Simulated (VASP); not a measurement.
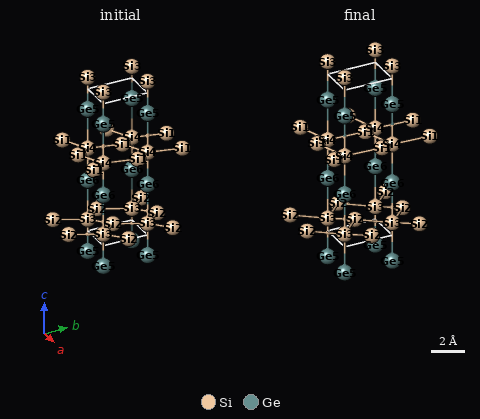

The structure of solid Si2Ge (a generated structure, set up in P6_3mc) before (left) and after (right) a relaxation, at one scale.

The picture is a ball-and-stick view of the cell of the calculation, seen slightly off an axis.

The run lets cell and atoms move.

Computed with Kohn-Sham DFT of a periodic cell, PBE, VASP PAW PBE potentials, recommended (VASP 6.6.1).

Input file:
```
ALGO = Fast ; EDIFF = 1E-4
EDIFFG = -0.08 ; ENCUT = 520
GGA = PE ; IBRION = 2
ISIF = 3 ; ISMEAR = 0
LASPH = True ; LCHARG = False
LREAL = False ; LWAVE = False
NELM = 60 ; NSW = 24
PREC = Normal ; SIGMA = 0.15
```

Launched with:
```bash
cat potpaw_PBE.64/Si/POTCAR potpaw_PBE.64/Ge_d/POTCAR > POTCAR
mpirun -np 1 vasp_std > vasp.out
```

### Describe what moved and what it gained.

The relaxation stopped without meeting its thresholds, so the last structure isn't shown to be converged. The energy falls by 564 meV per atom in 23 geometry steps. The largest force component goes from 6.8 to 0.51 eV/Å. Pressure: 28.27 GPa at the start and −1.51 GPa at the end. The largest moves relative to the cell, 0.21 Å, are those of Si1 and Si2. Si1 goes along +c. Largest moves by element: Si 0.21 Å, Ge 0.20 Å. Cell: a = b 3.783 → 4.081 Å (+7.9 %), c 8.919 → 9.840 Å (+10.3 %). Volume +28.3 %. Near-neighbour distances that change, for instance: Si3–Ge5 1.998 → 2.400 Å, Si1–Si4 2.188 → 2.383 Å, Si3–Ge6 2.461 → 2.520 Å. Bond angles that change, for instance: Si2–Si3–Ge5 93.2° → 98.6°, Si2–Si3–Ge6 86.8° → 81.4°. The space group stays P6_3mc (No. 186). The volume changes by over a tenth within one run on a fixed set of plane waves, so the end point should be relaxed again from the new cell. It ran on 1 thread of Intel(R) Xeon(R) Platinum 8488C (Sapphire Rapids), with other jobs on the host.

Time and hardware: the PBE cell relaxation behind this (6 atoms in its input) lasted 5.3 min of wall time on one MPI rank of Intel Xeon Platinum 8488C (Sapphire Rapids). The machine was shared with other jobs.
